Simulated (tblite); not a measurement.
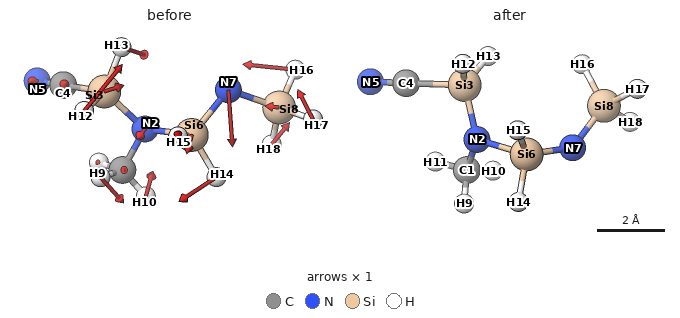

The structure of C$_{2}$H$_{10}$N$_{3}$Si$_{3}$ (charge −1) before (left) and after (right) a relaxation, at one scale. The red arrows give the displacements, at their true length.

A ball-and-stick model, seen face on.

Level of theory: tblite, GFN2-xTB geometry optimisation, gas phase. 

What changed between the two?

After 198 geometry steps the energy has fallen by 1.524 eV. The largest move after the best rigid fit is that of H12, 1.84 Å. Largest moves by element: H 1.84 Å, N 1.75 Å, Si 0.72 Å, C 0.42 Å. Near-neighbour distances that change, for instance: Si6–N7 1.790 → 1.656 Å, N7–Si8 1.794 → 1.675 Å, N2–Si3 1.787 → 1.689 Å, Si3–C4 1.836 → 1.880 Å. Among the angles between lasting bonds that change: Si6–N7–Si8 112.9° → 138.1°, C1–N2–Si3 106.8° → 120.0°, N7–Si8–H16 106.7° → 119.5°. Among other motions, groups turn about N7–Si8 by about 170°.

Time and hardware: the GFN2-xTB geometry optimisation behind this (18 atoms in its input) took 2 s on one thread of Arm Neoverse V1, with a peak memory of 0.18 GiB. The host was shared, so the time is rough.
